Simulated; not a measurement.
# interstitial C in Si: molecular dynamics, part 3 of 4

The plan is to see whether the interstitial stays in its void or moves on. The start is relaxed first. Runs: 150 steps of 1.5 fs under a Nosé-Hoover thermostat at 1500 K; 50 steps of 1 fs under a Nosé-Hoover thermostat at 2100 K. The host cell (diamond) has 16 atoms; the extra atom is the last.

DFT PBE, plane waves, PAW, scalar-relativistic, collinear spin.

### 6 Snapshots as a file

Extended XYZ, with forces in eV/Å:

```xyz
17
Lattice="0.000 5.430 5.430 5.430 0.000 5.430 5.430 5.430 0.000" Properties=species:S:1:pos:R:3:forces:R:3 pbc="T T T" time_fs=28.5 T=0 dE=-0.0002
Si    0.228    0.033    0.029    0.001    0.001    0.005
Si    1.651    1.353    1.351    0.009    0.006   -0.011
Si    2.960    2.846   -0.132   -0.007   -0.020    0.012
Si    4.238    4.112    1.315    0.005    0.007    0.002
Si    2.959   -0.128    2.843    0.005    0.005   -0.010
Si    4.237    1.318    4.109    0.008    0.001    0.003
Si    5.400    2.554    2.551   -0.006   -0.005   -0.006
Si    6.066    4.096    4.088   -0.015   -0.009   -0.004
Si    0.224    2.671    2.667    0.001   -0.002    0.003
Si    1.495    4.066    4.063    0.007    0.002    0.002
Si    2.865    5.398    2.709   -0.002    0.000    0.002
Si    4.207    6.824    3.998    0.000    0.007    0.003
Si    2.865    2.712    5.395   -0.008    0.003   -0.001
Si    4.205    4.002    6.821    0.004    0.005    0.007
Si    5.320    5.618    5.615   -0.002   -0.003   -0.005
Si    6.988    6.774    6.771    0.003   -0.005   -0.004
C     7.826    9.594    9.592   -0.004    0.006    0.002
17
Lattice="0.000 5.430 5.430 5.430 0.000 5.430 5.430 5.430 0.000" Properties=species:S:1:pos:R:3:forces:R:3 pbc="T T T" time_fs=57.0 T=0 dE=-0.0003
Si    0.228    0.033    0.029    0.013    0.003    0.002
Si    1.652    1.351    1.353    0.003    0.029   -0.029
Si    2.960    2.848   -0.132   -0.017   -0.008    0.019
Si    4.238    4.113    1.315   -0.007   -0.002   -0.002
Si    2.960   -0.127    2.843   -0.007   -0.008    0.017
Si    4.238    1.319    4.109    0.003   -0.003    0.008
Si    5.399    2.552    2.548    0.001   -0.007   -0.012
Si    6.061    4.091    4.087    0.016   -0.002   -0.003
Si    0.225    2.671    2.668    0.009    0.000   -0.001
Si    1.496    4.066    4.063   -0.005    0.006   -0.001
Si    2.866    5.399    2.709    0.004    0.003    0.004
Si    4.207    6.826    3.999   -0.007    0.000    0.003
Si    2.865    2.713    5.396    0.004    0.003    0.002
Si    4.206    4.003    6.823    0.003   -0.005    0.001
Si    5.320    5.616    5.613   -0.003    0.003   -0.003
Si    6.988    6.773    6.769    0.000   -0.010   -0.005
C     7.822    9.599    9.594   -0.009   -0.002   -0.001
17
Lattice="0.000 5.430 5.430 5.430 0.000 5.430 5.430 5.430 0.000" Properties=species:S:1:pos:R:3:forces:R:3 pbc="T T T" time_fs=87.0 T=0 dE=-0.0005
Si    0.231    0.034    0.031   -0.013    0.001   -0.002
Si    1.655    1.356    1.349   -0.006   -0.019    0.038
Si    2.955    2.849   -0.129    0.023    0.025   -0.021
Si    4.237    4.115    1.315    0.007   -0.001    0.002
Si    2.959   -0.127    2.847    0.002    0.006   -0.003
Si    4.240    1.320    4.112   -0.004    0.002   -0.009
Si    5.397    2.546    2.542    0.001   -0.002    0.006
Si    6.058    4.085    4.084    0.000   -0.002   -0.006
Si    0.228    2.671    2.669   -0.012    0.005    0.000
Si    1.497    4.068    4.064    0.008   -0.006    0.000
Si    2.867    5.401    2.711   -0.001   -0.001   -0.005
Si    4.205    6.830    4.000    0.002    0.009    0.001
Si    2.866    2.714    5.398    0.006   -0.003    0.000
Si    4.208    4.002    6.825   -0.009    0.007    0.009
Si    5.319    5.614    5.609   -0.003   -0.013   -0.003
Si    6.989    6.768    6.765    0.003    0.001   -0.007
C     7.818    9.602    9.599   -0.004   -0.008   -0.002
17
Lattice="0.000 5.430 5.430 5.430 0.000 5.430 5.430 5.430 0.000" Properties=species:S:1:pos:R:3:forces:R:3 pbc="T T T" time_fs=115.5 T=1 dE=-0.0007
Si    0.232    0.035    0.032    0.008   -0.001    0.002
Si    1.657    1.358    1.352   -0.004   -0.019    0.012
Si    2.955    2.856   -0.129    0.005   -0.010    0.010
Si    4.238    4.116    1.316    0.018    0.010    0.014
Si    2.959   -0.126    2.852   -0.005    0.023   -0.019
Si    4.241    1.321    4.114    0.004    0.004   -0.004
Si    5.395    2.539    2.534    0.008   -0.006   -0.003
Si    6.052    4.077    4.078   -0.025    0.002   -0.006
Si    0.230    2.673    2.670   -0.007    0.007    0.014
Si    1.500    4.069    4.065    0.001    0.001    0.007
Si    2.868    5.403    2.712    0.000    0.003   -0.001
Si    4.204    6.835    4.002    0.005   -0.016   -0.007
Si    2.870    2.715    5.400   -0.008   -0.001   -0.001
Si    4.207    4.004    6.830   -0.010    0.007   -0.006
Si    5.317    5.609    5.604    0.007   -0.001   -0.003
Si    6.990    6.762    6.758   -0.008    0.000   -0.003
C     7.810    9.603    9.599    0.011   -0.002   -0.005
17
Lattice="0.000 5.430 5.430 5.430 0.000 5.430 5.430 5.430 0.000" Properties=species:S:1:pos:R:3:forces:R:3 pbc="T T T" time_fs=144.0 T=2 dE=-0.0006
Si    0.236    0.037    0.034    0.012    0.005    0.001
Si    1.658    1.356    1.361   -0.010    0.061   -0.040
Si    2.957    2.863   -0.126   -0.021   -0.008    0.020
Si    4.244    4.120    1.321   -0.013   -0.010   -0.010
Si    2.956   -0.119    2.856   -0.014   -0.030    0.040
Si    4.244    1.324    4.114    0.005   -0.005    0.015
Si    5.395    2.527    2.523   -0.003   -0.001   -0.007
Si    6.042    4.066    4.069    0.031    0.002   -0.009
Si    0.229    2.677    2.675    0.003   -0.001   -0.008
Si    1.505    4.070    4.069   -0.007    0.013   -0.006
Si    2.870    5.407    2.712   -0.006   -0.006    0.002
Si    4.203    6.839    4.003   -0.012   -0.003    0.015
Si    2.872    2.716    5.403   -0.002   -0.003   -0.002
Si    4.203    4.008    6.836    0.006   -0.007   -0.009
Si    5.316    5.601    5.596    0.001    0.005    0.000
Si    6.989    6.754    6.748    0.015   -0.010    0.002
C     7.801    9.603    9.596    0.014   -0.002   -0.004
17
Lattice="0.000 5.430 5.430 5.430 0.000 5.430 5.430 5.430 0.000" Properties=species:S:1:pos:R:3:forces:R:3 pbc="T T T" time_fs=172.5 T=5 dE=-0.0009
Si    0.245    0.041    0.038   -0.023    0.007    0.010
Si    1.656    1.370    1.364    0.011    0.002    0.019
Si    2.954    2.871   -0.117    0.014   -0.015   -0.005
Si    4.250    4.124    1.325   -0.002   -0.002   -0.011
Si    2.949   -0.114    2.868    0.035    0.010   -0.033
Si    4.250    1.326    4.119   -0.006   -0.006   -0.010
Si    5.394    2.508    2.505   -0.011    0.002    0.009
Si    6.035    4.051    4.051    0.018   -0.001   -0.001
Si    0.228    2.684    2.681   -0.036    0.007    0.000
Si    1.509    4.075    4.072   -0.006   -0.019   -0.010
Si    2.871    5.410    2.714    0.017   -0.010    0.004
Si    4.199    6.845    4.008   -0.004    0.022    0.007
Si    2.875    2.718    5.406    0.008    0.009   -0.008
Si    4.199    4.013    6.843   -0.007    0.010    0.017
Si    5.315    5.589    5.584    0.012   -0.020   -0.006
Si    6.993    6.738    6.732   -0.001    0.005    0.005
C     7.793    9.596    9.593   -0.018   -0.003    0.014
```

Reading of run 1. Against a set 1500 K the second half averages 2 K with a spread of 1 K (in equilibrium 17 atoms would scatter by about 306 K, over a far longer run). In 172 fs the run doesn't reach equilibrium. The atoms start at rest, and a Nosé-Hoover thermostat can only scale motion that exists, so heating is slow. The conserved energy strays from its start by at most 0.00 meV/atom, under 0.1 % of the mean kinetic energy, which is good for a step of 1.5 fs. No atom gets farther than 0.07 Å from its start, with the drift of the whole removed, against a typical distance of 2.3 Å between sites at the start. The interstitial C17 strays up to 0.04 Å from where this run began and ends 0.04 Å from it (the host's drift taken out), so it has kept its site.

### 7 Run 2

50 steps of 1 fs under a Nosé-Hoover thermostat at 2100 K, from the relaxed start.

Contents of input.yaml:

```yaml
accuracy: low
crystal:
  lattice:
    - [0.0, 5.43, 5.43]
    - [5.43, 0.0, 5.43]
    - [5.43, 5.43, 0.0]
  atoms:
    - { symbol: Si, position: [-0.01527728, 0.02066365, 0.02133012] }
    - { symbol: Si, position: [0.09692232, 0.15123078, 0.15285876] }
    - { symbol: Si, position: [-0.02264321, -0.00114242, 0.54606945] }
    - { symbol: Si, position: [0.10949143, 0.13269696, 0.64786362] }
    - { symbol: Si, position: [-0.02258607, 0.54592294, -0.00105324] }
    - { symbol: Si, position: [0.10943206, 0.64726129, 0.13322579] }
    - { symbol: Si, position: [-0.02700673, 0.49701615, 0.49757695] }
    - { symbol: Si, position: [0.1951393, 0.5578286, 0.55938949] }
    - { symbol: Si, position: [0.47097046, 0.02025248, 0.0209113] }
    - { symbol: Si, position: [0.6108983, 0.13725919, 0.13796668] }
    - { symbol: Si, position: [0.48268853, 0.01624298, 0.51139359] }
    - { symbol: Si, position: [0.60923117, 0.12717383, 0.64745526] }
    - { symbol: Si, position: [0.48272535, 0.51072535, 0.01680283] }
    - { symbol: Si, position: [0.60936415, 0.64686073, 0.12765078] }
    - { symbol: Si, position: [0.54456196, 0.48960004, 0.49011883] }
    - { symbol: Si, position: [0.60378047, 0.6432486, 0.64376762] }
    - { symbol: C, position: [1.04570379, 0.72072125, 0.72078748], spin: 0.06 }
magnetization:
  spin_polarized: true
basis:
  ecutwfc: 420.0
kpoints:
  mp_grid: { grid: [2, 2, 2] }
hamiltonian:
  xc: pbe
  pseudopotentials: { kind: paw, paw: { folder: soft_1 } }
scf:
  occupations: { method: fermi_dirac, width: 0.02 }
  lower_state_search: "off"
md:
  timestep: 1
  n_steps: 50
  ensemble: nvt_nose_hoover
  temperature: 2100.0
  initial_velocities: maxwell_boltzmann
  seed: 853535
  nose_hoover: { tau: 200.0, chain_length: 3 }
```

Launch:

```console
$ dft run input.yaml --threads 1 --pin off --max-ram 3072MiB --backend cpu --events-out ev --progress --plain --runs-dir out
```

Log, cut to the lines that bear on the results:

```text
Warning: md: disabling space-group detection — thermal motion breaks the input geometry's symmetry, so no spatial operation reduces the k-mesh or symmetrises the density; time reversal is kept, so that k and −k are solved as one point where they differ and the mesh holds both, and exact [...]
Warning: RAYON_NUM_THREADS=1 ignored (pool sized by the plan → 1); use --threads N
[...]
Pseudopotentials: kind: paw
Pseudopotential: Si, paw, valence charge 4, recommended cutoff 420 eV (normal), <dir>
Pseudopotential: C, paw, valence charge 4, recommended cutoff 420 eV (normal), <dir>
Functional definition: PBE
[...]
md step     0: t =     0.00 fs  T =  2100.0 K  F+E_penalty+E_count = -10419.01326592 eV  E_kin = 4.343136 eV  conserved = -10414.67012996 eV  (16 SCF iters)
[...]
Starting moments: Σ|m| = 0.06 μB on 1 of 17 sites; this step starts from the density that it was given
[...]
spin=Collinear: Kerker preconditioning applied to the charge; magnetization (m = ρ↑ − ρ↓) channel mixes plain (no charge-response kernel on spin).
SCF iter   2: F=—  HF=-10418.985882 eV  |F-HF|=—  |Δ(HF+E_count)|=   2.04e-3  Δρ=6.36e-4 (↑6.36e-4 ↓6.26e-4)  dr2=6.29e-3  dr2_m=9.09e-6  M=0.244 μB ∫|m|=0.271 μB  β_m=0.60  ethr=1.62e-5  ⟨swp⟩=1.5  Hψ=858  notcnv=0
[...]
```

### 8 The output, continued: dynamics from the start

The log, continued, cut to the lines that bear on the results:

```text
md step     1: t =     1.00 fs  T =  2086.1 K  F+E_penalty+E_count = -10418.98408253 eV  E_kin = 4.314287 eV  conserved = -10414.66979552 eV  (7 SCF iters)
[...]
md step    12: t =    12.00 fs  T =  1018.9 K  F+E_penalty+E_count = -10416.77077972 eV  E_kin = 2.107250 eV  conserved = -10414.66469235 eV  (6 SCF iters)
[...]
  atom   4  Si     1.60792261    -0.66680609     1.08101681
  atom   5  Si     0.30553070     1.09019888    -0.12897649
  atom   6  Si     0.05656137    -1.08423080     0.28102042
  atom   7  Si    -0.24946832     0.82992750    -1.78900446
  atom   8  Si     1.70779564     1.51715317     1.07946170
[...]
--- MD trajectory: 50 steps, t = 0.0 → 50.0 fs ---
  final state: T = 1040.0 K   F+E_penalty+E_count = -10416.75766663 eV   E_kin = 2.150818 eV
  conserved energy: peak-to-peak 5.985e-3 eV (3.521e-4 eV/atom) over 50.0 fs
```

It took 10 min on 1 thread of Arm Neoverse V2, shared host; peak memory 0.69 GiB.

### 9 The trajectory

The trajectory, every 3 steps (energies from step 0); msd is the mean square displacement from the start, the centre of mass held:

```
time (fs)  T (K)  potential energy change (meV/atom)  conserved energy change (meV/atom)  msd Si (Å²)  msd C (Å²)
      0.0   2100                                 0.0                                0.00        0.000       0.000
      3.0   1982                                14.4                                0.08        0.002       0.004
      6.0   1692                                49.8                                0.19        0.006       0.014
      9.0   1341                                92.6                                0.26        0.012       0.025
     12.0   1019                               131.9                                0.32        0.020       0.033
     15.0    794                               159.3                                0.35        0.027       0.036
     18.0    702                               170.6                                0.34        0.034       0.036
     21.0    734                               166.8                                0.30        0.041       0.035
     24.0    842                               153.7                                0.24        0.046       0.037
     27.0    963                               139.2                                0.20        0.051       0.043
     30.0   1057                               128.0                                0.22        0.055       0.052
     33.0   1143                               117.8                                0.25        0.060       0.059
     36.0   1248                               105.3                                0.21        0.066       0.063
     39.0   1333                                95.4                                0.16        0.072       0.064
     42.0   1342                                94.7                                0.17        0.079       0.067
     45.0   1270                               103.9                                0.19        0.087       0.072
     48.0   1143                               119.9                                0.21        0.096       0.078
     50.0   1040                               132.7                                0.23        0.102       0.082
```

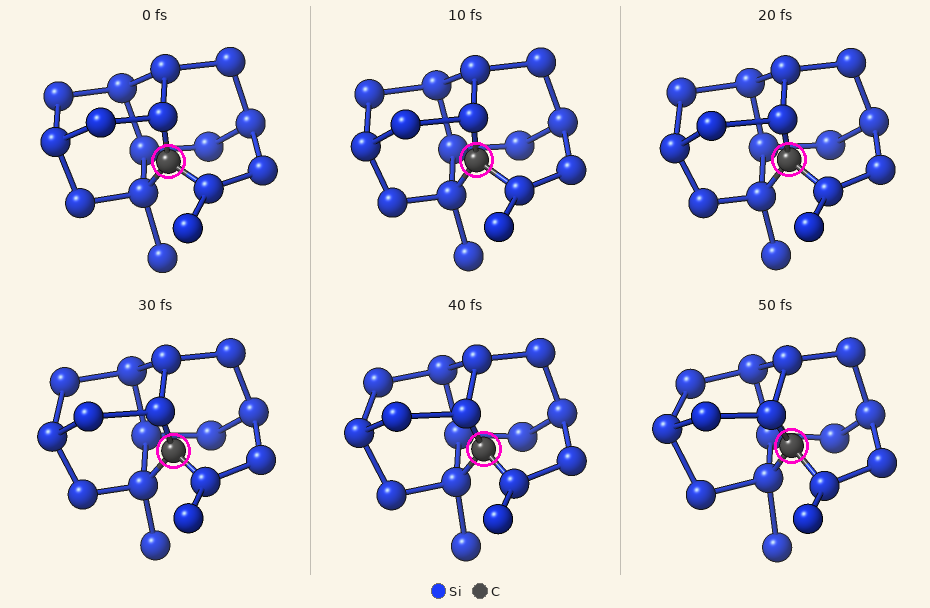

The system at six times, viewed slightly off an axis. Each atom of the cell is drawn once, at one copy chosen for all pictures, so bonds across the cell's faces may be missing. Atoms are followed across the cell's faces. Sticks are the contacts of the first frame, kept unless stretched by 40 %.

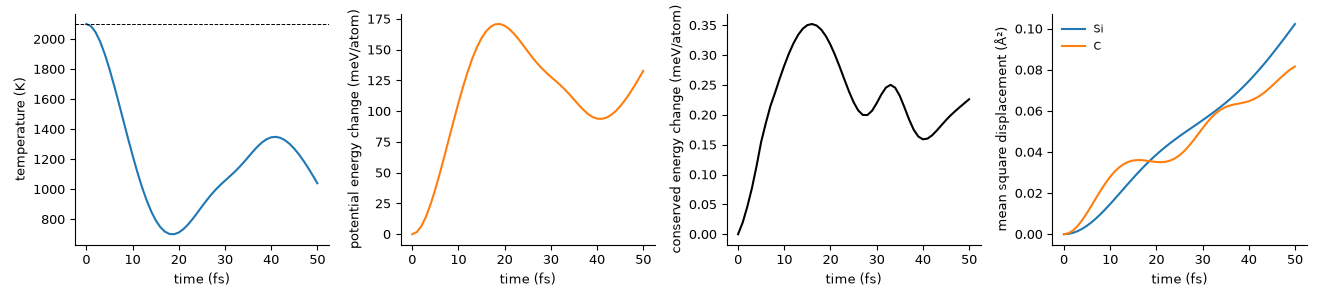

Traces against time; each panel has its own scale. The dashed line is the set temperature.

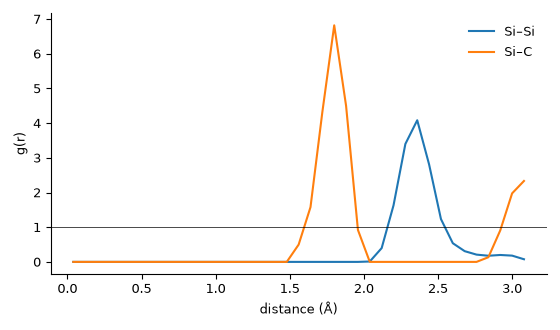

Pair distribution functions over the second half of the run, in bins of 0.08 Å, lightly smoothed, out to 3.1 Å.

First peaks of g(r) that rise above 1 (not always the tallest), and, where a minimum follows, the mean number of second-named atoms round a first-named one up to the next minimum:

```
 pair  peak (Å)  height  minimum (Å)  neighbours
Si–Si      2.36     4.1            -           -
 Si–C      1.80     6.8         2.04         0.2
```

[end of part 3 of 4]
